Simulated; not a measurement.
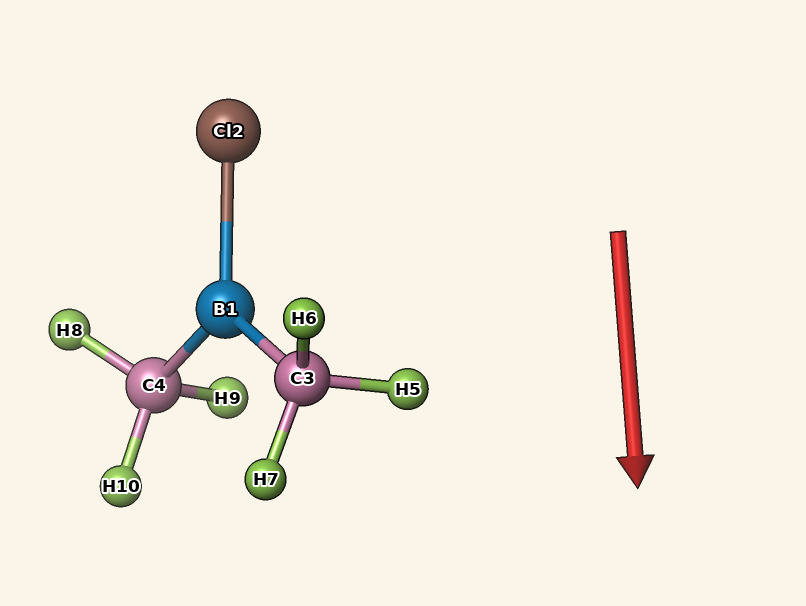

The arrow beside the molecule shows the direction of the dipole moment, from the negative to the positive end (its length means nothing). The computed geometry is a stationary point of PBE0-D4/def2-TZVP, a saddle point of order 1. Properties computed with RKS PBE0-D4/def2-TZVP.

### Estimate the dipole moment.

1.58 D; it points from the side of Cl2 to the side of H7, H10 (the outermost atoms at the two ends).

Time and hardware: a run of the PBE0-D4/def2-TZVP vibrational analysis behind this (10 atoms in its input) took 85 s (wall time) on 4 threads of Arm Neoverse V1. The host was shared, and the program was a development build.
